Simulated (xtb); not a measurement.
CH₆SSi: geometry relaxation (part 1 of 3)

- system: CH₆SSi (Si(SMe)H3), SMILES [H][Si]([H])([H])SC
- method: GFN2-xTB (xtb 6.7.1)

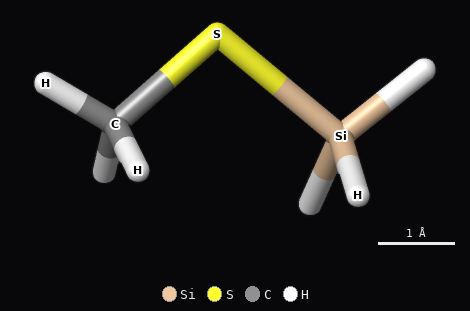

**Figure 1.** The starting structure (stick view, seen at a tilt). Bond lengths as drawn: C–H 1.08 to 1.09 Å, C–S 1.82 Å, H–Si 1.45 to 1.46 Å and S–Si 2.14 Å.

**Input (input.xyz)**
```
9
Si(SMe)H3
Si     0.93911     2.08133     1.96405
S     -0.42476     0.79628     0.92796
C      0.35517    -0.82002     1.23522
H     -0.24630    -1.60627     0.78902
H      0.39528    -0.95010     2.31136
H      1.35970    -0.82906     0.82329
H      0.90986     1.73310     3.38155
H      0.43107     3.40969     1.68654
H      2.27252     1.84038     1.42128
```

Command:
```bash
xtb -c 0 --gfn 2 --opt tight -P 1 -- input.xyz > xtb.out
```

**Log**
```
* xtb version 6.7.1
   ID    Z sym.   atoms
    1   14 Si     1
    2   16 S      2
    3    6 C      3
    4    1 H      4-9

           -------------------------------------------------
          |                Calculation Setup                |
           -------------------------------------------------

          program call               : xtb -c 0 --gfn 2 --opt tight -P 1 -- input.xyz
          coordinate file            : input.xyz
          omp threads                :                     1

           -------------------------------------------------
          |                 G F N 2 - x T B                 |
           -------------------------------------------------

      * Hamiltonian:
        H0-scaling (s, p, d)           1.850000    2.230000    2.230000
        zeta-weighting                 0.500000
      * Dispersion:
        s8                             2.700000
        a1                             0.520000
        a2                             5.000000
        s9                             5.000000
      * Repulsion:
        kExp                           1.500000    1.000000
        rExp                           1.000000
      * Coulomb:
        alpha                          2.000000
        third order                    shell-resolved
        anisotropic                    true
        a3                             3.000000
        a5                             4.000000
        cn-shift                       1.200000
        cn-exp                         4.000000
        max-rad                        5.000000

          ...................................................
          :                      SETUP                      :
          :.................................................:
          :  # basis functions                  30          :
          :  # atomic orbitals                  28          :
          :  # shells                           14          :
          :  # electrons                        20          :
          :  max. iterations                   250          :
          :  Hamiltonian                  GFN2-xTB          :
          :  restarted?                      false          :
          :  GBSA solvation                  false          :
          :  PC potential                    false          :
          :  electronic temp.          300.0000000     K    :
          :  accuracy                    1.0000000          :
          :  -> integral cutoff          0.2500000E+02      :
          :  -> integral neglect         0.1000000E-07      :
          :  -> SCF convergence          0.1000000E-05 Eh   :
          :  -> wf. convergence          0.1000000E-03 e    :
          :  Broyden damping             0.4000000          :
          :  net charge                          0          :
          :  unpaired electrons                  0          :
          ...................................................

 iter      E             dE          RMSdq      gap      omega  full diag
   1    -10.1804095 -0.101804E+02  0.772E+00    5.36       0.0  T
   2    -10.2862076 -0.105798E+00  0.296E+00    3.97       1.0  T
   3    -10.2892490 -0.304135E-02  0.223E+00    4.43       1.0  T
   4    -10.2908218 -0.157284E-02  0.816E-01    4.23       1.0  T
   5    -10.2904123  0.409565E-03  0.665E-01    4.33       1.0  T
   6    -10.2910311 -0.618822E-03  0.145E-01    4.26       1.0  T
   7    -10.2910596 -0.285374E-04  0.381E-02    4.23       1.0  T
   8    -10.2910624 -0.274638E-05  0.187E-02    4.24       1.8  T
   9    -10.2910625 -0.161812E-06  0.890E-03    4.24       3.7  T
  10    -10.2910625  0.220186E-08  0.283E-03    4.24      11.8  T
  11    -10.2910626 -0.260266E-07  0.145E-03    4.24      23.0  T
  12    -10.2910626 -0.430792E-08  0.325E-04    4.24     102.7  T
  13    -10.2910626 -0.169162E-10  0.567E-05    4.24     587.7  T

   *** convergence criteria satisfied after 13 iterations ***

         #    Occupation            Energy/Eh            Energy/eV
      -------------------------------------------------------------
         1        2.0000           -0.7458013             -20.2943
       ...           ...                  ...                  ...
         4        2.0000           -0.5022166             -13.6660
         5        2.0000           -0.5000777             -13.6078
         6        2.0000           -0.4731831             -12.8760
         7        2.0000           -0.4489288             -12.2160
         8        2.0000           -0.4447000             -12.1009
         9        2.0000           -0.4068514             -11.0710
        10        2.0000           -0.3655648              -9.9475 (HOMO)
        11                         -0.2098384              -5.7100 (LUMO)
        12                         -0.1987831              -5.4092
        13                         -0.1907877              -5.1916
        14                         -0.1736974              -4.7265
        15                         -0.0872309              -2.3737
       ...                                ...                  ...
        28                          0.6892028              18.7542
      -------------------------------------------------------------
                  HL-Gap            0.1557264 Eh            4.2375 eV
             Fermi-level           -0.2877016 Eh           -7.8288 eV

 SCC (total)                   0 d,  0 h,  0 min,  0.003 sec
 SCC setup                      ...        0 min,  0.000 sec (  1.609%)
 Dispersion                     ...        0 min,  0.000 sec (  0.740%)
 classical contributions        ...        0 min,  0.000 sec (  0.273%)
 integral evaluation            ...        0 min,  0.001 sec ( 16.927%)
 iterations                     ...        0 min,  0.002 sec ( 51.743%)
 molecular gradient             ...        0 min,  0.001 sec ( 27.098%)
 printout                       ...        0 min,  0.000 sec (  1.403%)

         :::::::::::::::::::::::::::::::::::::::::::::::::::::
         ::                     SUMMARY                     ::
         :::::::::::::::::::::::::::::::::::::::::::::::::::::
         :: total energy             -10.193491908959 Eh    ::
         :: gradient norm              0.007922738361 Eh/a0 ::
         :: HOMO-LUMO gap              4.237531204552 eV    ::
         ::.................................................::
         :: SCC energy               -10.291060873830 Eh    ::
         :: -> isotropic ES            0.018823153192 Eh    ::
         :: -> anisotropic ES          0.002170867609 Eh    ::
         :: -> anisotropic XC          0.005597352307 Eh    ::
         :: -> dispersion             -0.005025046127 Eh    ::
         :: repulsion energy           0.097568964871 Eh    ::
         :: add. restraining           0.000000000000 Eh    ::
         :: total charge              -0.000000000000 e     ::
         :::::::::::::::::::::::::::::::::::::::::::::::::::::

      -----------------------------------------------------------
     |                   =====================                   |
     |                        A N C O P T                        |
     |                   =====================                   |
     |               Approximate Normal Coordinate               |
     |                Rational Function Optimizer                |
      -----------------------------------------------------------
      -----------------------------------------------------------
     |                   =====================                   |
     |                        A N C O P T                        |
     |                   =====================                   |
     |               Approximate Normal Coordinate               |
     |                Rational Function Optimizer                |
      -----------------------------------------------------------

          ...................................................
          :                      SETUP                      :
          :.................................................:
          :   optimization level             tight          :
          :   max. optcycles                   200          :
          :   ANC micro-cycles                  20          :
          :   degrees of freedom                21          :
          :.................................................:
          :   RF solver                   davidson          :
          :   write xtbopt.log                true          :
          :   linear?                        false          :
          :   energy convergence         0.1000000E-05 Eh   :
          :   grad. convergence          0.8000000E-03 Eh/α :
          :   maxmium RF displ.          1.0000000          :
          :   Hlow (freq-cutoff)         0.1000000E-01      :
          :   Hmax (freq-cutoff)         5.0000000          :
          :   S6 in model hess.         20.0000000          :
          ...................................................

generating ANC from exact Hessian ...
Using Lindh-Hessian (1995)
 Shifting diagonal of input Hessian by    9.0105434308262820E-003
 Lowest  eigenvalues of input Hessian
    0.000000    0.000000    0.000000    0.000000    0.000000    0.000000
    0.010000    0.010642    0.011207    0.014353    0.015763    0.025488
    0.035702    0.036722    0.062158    0.072214    0.130398    0.132672
 Highest eigenvalues
    0.419883    0.605800    0.643475    1.016661    1.114411    1.119173

........................................................................
.............................. CYCLE    1 ..............................
........................................................................

 iter      E             dE          RMSdq      gap      omega  full diag
   1    -10.2910626 -0.102911E+02  0.431E-05    4.24       0.0  T
   2    -10.2910626 -0.251177E-11  0.108E-05    4.24    3095.1  T
   3    -10.2910626 -0.540012E-12  0.132E-05    4.24    2520.0  T
     SCC iter.                  ...        0 min,  0.001 sec
     gradient                   ...        0 min,  0.001 sec
 * total energy  :   -10.1934919 Eh     change       -0.6611600E-11 Eh
   gradient norm :     0.0079223 Eh/α   predicted     0.0000000E+00 (-100.00%)
   displ. norm   :     0.1033999 α      lambda       -0.7025500E-03
   maximum displ.:     0.0774470 α      in ANC's #9, #10, #6, ...

........................................................................
.............................. CYCLE    2 ..............................
........................................................................

 iter      E             dE          RMSdq      gap      omega  full diag
   1    -10.2911847 -0.102912E+02  0.178E-01    4.23       0.0  T
   2    -10.2911884 -0.363114E-05  0.105E-01    4.23       1.0  T
   3    -10.2911887 -0.366479E-06  0.317E-02    4.23       1.1  T
   4    -10.2911890 -0.297749E-06  0.152E-02    4.23       2.2  T
   5    -10.2911891 -0.654995E-07  0.449E-03    4.23       7.4  T
   6    -10.2911891 -0.132132E-07  0.237E-03    4.23      14.1  T
   7    -10.2911891 -0.240055E-08  0.608E-04    4.23      54.8  T
   8    -10.2911891 -0.140165E-09  0.173E-04    4.23     192.6  T
     SCC iter.                  ...        0 min,  0.001 sec
     gradient                   ...        0 min,  0.001 sec
 * total energy  :   -10.1938339 Eh     change       -0.3420087E-03 Eh
   gradient norm :     0.0019360 Eh/α   predicted    -0.3550317E-03 (   3.81%)
   displ. norm   :     0.1069385 α      lambda       -0.8738005E-04
   maximum displ.:     0.0749369 α      in ANC's #4, #6, #2, ...

........................................................................
.............................. CYCLE    3 ..............................
........................................................................

 iter      E             dE          RMSdq      gap      omega  full diag
   1    -10.2913534 -0.102914E+02  0.278E-01    4.29       0.0  T
   2    -10.2913582 -0.473154E-05  0.184E-01    4.28       1.0  T
   3    -10.2913585 -0.293548E-06  0.415E-02    4.28       1.0  T
   4    -10.2913597 -0.119467E-05  0.164E-02    4.27       2.0  T
   5    -10.2913598 -0.120506E-06  0.605E-03    4.28       5.5  T
   6    -10.2913598 -0.180134E-07  0.389E-03    4.28       8.6  T
   7    -10.2913598 -0.622382E-08  0.197E-03    4.28      16.9  T
   8    -10.2913598 -0.175323E-08  0.527E-04    4.28      63.3  T
   9    -10.2913598 -0.120343E-09  0.224E-04    4.28     148.9  T
     SCC iter.                  ...        0 min,  0.001 sec
     gradient                   ...        0 min,  0.001 sec
 * total energy  :   -10.1937974 Eh     change        0.3652952E-04 Eh
   gradient norm :     0.0031908 Eh/α   predicted    -0.4391158E-04 (-220.21%)
   displ. norm   :     0.0399365 α      lambda       -0.8984676E-04
   maximum displ.:     0.0311131 α      in ANC's #4, #6, #7, ...

........................................................................
.............................. CYCLE    4 ..............................
........................................................................

 iter      E             dE          RMSdq      gap      omega  full diag
   1    -10.2914714 -0.102915E+02  0.124E-01    4.25       0.0  T
   2    -10.2914722 -0.815402E-06  0.806E-02    4.26       1.0  T
   3    -10.2914722 -0.709597E-08  0.196E-02    4.26       1.7  T
   4    -10.2914725 -0.274796E-06  0.749E-03    4.26       4.4  T
   5    -10.2914725 -0.314105E-07  0.275E-03    4.26      12.1  T
   6    -10.2914725 -0.294974E-08  0.168E-03    4.26      19.9  T
   7    -10.2914725 -0.967443E-09  0.728E-04    4.26      45.8  T
   8    -10.2914725 -0.237920E-09  0.209E-04    4.26     159.4  T
     SCC iter.                  ...        0 min,  0.001 sec
     gradient                   ...        0 min,  0.001 sec
 * total energy  :   -10.1938577 Eh     change       -0.6027214E-04 Eh
   gradient norm :     0.0011032 Eh/α   predicted    -0.4499331E-04 ( -25.35%)
   displ. norm   :     0.0394881 α      lambda       -0.1806981E-04
   maximum displ.:     0.0294383 α      in ANC's #4, #1, #6, ...

........................................................................
.............................. CYCLE    5 ..............................
........................................................................

 iter      E             dE          RMSdq      gap      omega  full diag
   1    -10.2914470 -0.102914E+02  0.111E-01    4.24       0.0  T
   2    -10.2914476 -0.646801E-06  0.720E-02    4.24       1.0  T
   3    -10.2914477 -0.296222E-07  0.189E-02    4.24       1.8  T
   4    -10.2914478 -0.171229E-06  0.774E-03    4.24       4.3  T
   5    -10.2914479 -0.384873E-07  0.220E-03    4.24      15.2  T
   6    -10.2914479 -0.241624E-08  0.144E-03    4.24      23.2  T
   7    -10.2914479 -0.670934E-09  0.546E-04    4.24      61.1  T
   8    -10.2914479 -0.133138E-09  0.165E-04    4.24     202.6  T
     SCC iter.                  ...        0 min,  0.001 sec
     gradient                   ...        0 min,  0.001 sec
 * total energy  :   -10.1938653 Eh     change       -0.7660224E-05 Eh
   gradient norm :     0.0005947 Eh/α   predicted    -0.9039687E-05 (  18.01%)
   displ. norm   :     0.0153514 α      lambda       -0.3537394E-05
   maximum displ.:     0.0094246 α      in ANC's #4, #1, #5, ...

........................................................................
.............................. CYCLE    6 ..............................
........................................................................

 iter      E             dE          RMSdq      gap      omega  full diag
   1    -10.2914482 -0.102914E+02  0.367E-02    4.25       0.0  T
   2    -10.2914482 -0.644602E-07  0.245E-02    4.25       1.4  T
   3    -10.2914482 -0.115551E-07  0.481E-03    4.25       6.9  T
   4    -10.2914483 -0.103618E-07  0.210E-03    4.25      15.9  T
   5    -10.2914483 -0.166533E-08  0.599E-04    4.25      55.7  T
   6    -10.2914483 -0.216431E-10  0.413E-04    4.25      80.7  T
     SCC iter.                  ...        0 min,  0.001 sec
     gradient                   ...        0 min,  0.001 sec
 * total energy  :   -10.1938683 Eh     change       -0.2990738E-05 Eh
   gradient norm :     0.0001702 Eh/α   predicted    -0.1767142E-05 ( -40.91%)
   displ. norm   :     0.0149259 α      lambda       -0.1220462E-05
   maximum displ.:     0.0127267 α      in ANC's #1, #6, #3, ...

........................................................................
.............................. CYCLE    7 ..............................
........................................................................
```

Cost: the xtb run behind this (9 atoms in its input) took 0.05 s (wall time) on one thread of Intel Xeon 6975P-C (Granite Rapids). The host was shared with other jobs, which can slow a run.
